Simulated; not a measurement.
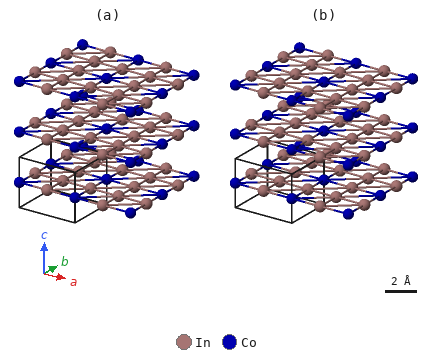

The structure of crystalline In3Co (a generated structure, set up in P6/mmm) (coarse preliminary run) before (left) and after (right) a relaxation, at one scale.

Style: ball-and-stick. Shown: the cell of the calculation, repeated 2 × 2 × 3 with one cell outlined, slightly off an axis.

Level of theory: DFT PBE, scalar-relativistic, plane waves, PAW. Settings: plane-wave cutoff 420 eV; k-point mesh 6 × 6 × 6; occupations gaussian; smearing width 0.1 eV; collinear spin; cell and atoms relaxed; force threshold 0.04 eV/Å; at most 70 steps.

### Summarise the run.

Over 1 accepted move (2 points after the start) the energy falls by 6.6 meV per atom. All forces vanish by symmetry, so only the cell relaxes. Pressure: 0.93 GPa at the start and −0.19 GPa at the end. At 1 point the geometry stayed and the basis and grid were re-selected for the new cell (energy shift of less than 0.05 meV per atom at most each time). No atom moves by more than 0.005 Å relative to the cell. Cell: a = b 5.709 → 5.797 Å (+1.5 %), c 3.346 → 3.250 Å (−2.9 %). Volume +0.1 %. Among the contacts that change: Co–In 2.855 → 2.898 Å, In–In 2.855 → 2.898 Å. The space group stays P6/mmm (No. 191). The run took 6.8 s on 4 threads of Intel(R) Xeon(R) 6975P-C (Granite Rapids) (shared host), peak memory 0.57 GiB.
